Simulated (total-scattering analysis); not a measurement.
# Cooling Cu₄₉Zr₅₁: from the melt to an amorphous solid

Shown are three simulated samples of Cu₄₉Zr₅₁ that differ in temperature. The method: classical molecular dynamics, Finnis-Sinclair Cu-Zr potential (Mendelev, file CuZr_mm.eam.fs of the LAMMPS distribution). Each curve is an average over some 8 ps. The melt was made from a random start and cooled at 100 K/ps.

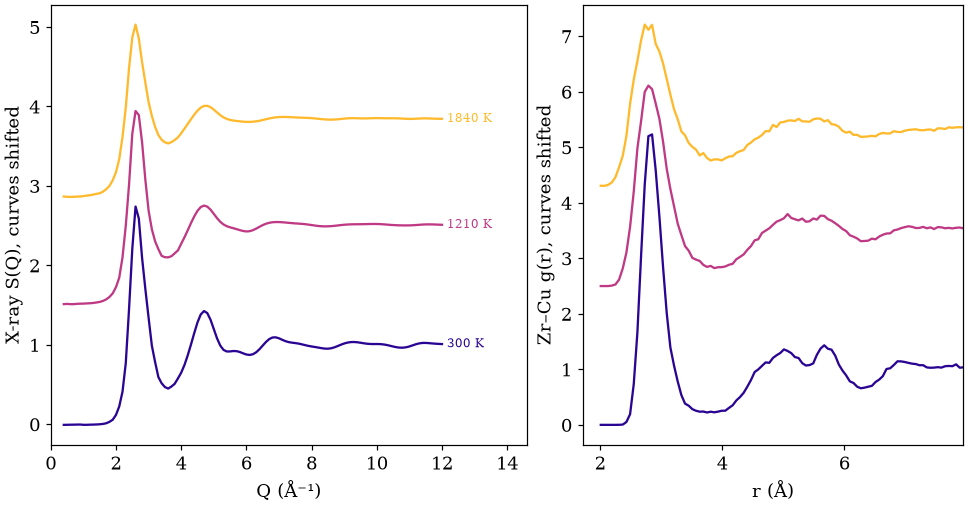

| temperature (K) | density (g/cm³) | highest peak of S(Q) (Å⁻¹) | S there | Zr–Cu distance (Å) | Cu around Zr up to 3.9 Å |
| --- | --- | --- | --- | --- | --- |
| 300 | 7.12 | 2.63 | 2.77 | 2.82 | 7.0 |
| 1210 | 6.92 | 2.63 | 2.45 | 2.79 | 7.0 |
| 1840 | 6.70 | 2.60 | 2.18 | 2.83 | 6.6 |

On cooling from 1840 to 300 K the highest peak of S(Q) grows from 2.18 to 2.77: the colder the sample, the sharper its local order. The hottest sample is 5.8 % less dense than the coldest. At 300 K the atoms hardly diffuse any more, yet the curve still looks like a liquid's: broad waves and no sharp lines. That is what marks an amorphous solid. So fast a quench leaves no time for crystals; at ordinary rates they may well form.

Measured cost: 86 s on 1 thread of Arm Neoverse V1, shared host (LAMMPS, dynamics of 37438 steps in all, Zr61Cu59, 600 atoms).
